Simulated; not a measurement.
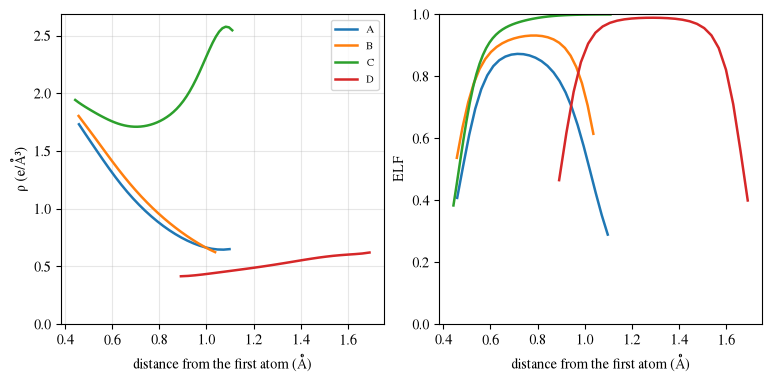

CH$_{6}$AlGaSi. Electron density and ELF along straight lines between neighbouring atoms. The curves leave out the atomic cores.

Geometry: PBE0-D3(BJ)/def2-SVP.

Method: isolated molecule in a Gaussian basis; Kohn-Sham density functional theory, functional PBE0.

```xyz
10

C    -2.7464   -2.6639    0.2352
Al   -1.2211   -1.5543   -0.1666
Ga   -3.6739   -2.6374    2.0543
Si   -1.5378    0.7318   -1.0164
H    -2.9853    1.0782   -1.2113
H    -0.8573    0.9386   -2.3384
H    -0.9680    1.7585   -0.0797
H    -2.4906   -3.7384    0.1314
H    -3.5907   -2.4293   -0.4447
H     0.2548   -2.0663    0.1664
```

**Which curve belongs to which contact (Al–Si, C–Al, C–Ga and C–H)? The first atom named is at distance zero.**

Curve A: C–Ga (2.04 Å): ρ is about 0.65 e/Å³ halfway; the ELF peaks at about 0.85 in the valence shell of C, 0.7 Å from its nucleus, and is about 0.50 at the midpoint. Curve B: C–Al (1.93 Å): ρ is about 0.7 e/Å³ halfway; the ELF peaks at about 0.95 between the atoms (a polar covalent bond). Curve C: C–H (1.11 Å): ρ is about 1.8 e/Å³ halfway; the ELF climbs to about 1 towards the hydrogen, as it does in any bond to H; a covalent bond by its length. Curve D: Al–Si (2.46 Å): ρ is about 0.5 e/Å³ halfway; the ELF peaks at about 1 between the atoms: a shared electron pair.

The run behind this (10 atoms in its input) needed 12 s of wall time on 2 threads of Arm Neoverse V1. Command: `dft run input.yaml --threads 2 --pin off --max-ram 4350MiB --events-out events.jsonl --progress --plain --runs-dir runs`. The host was shared with other jobs. The program was a development build.
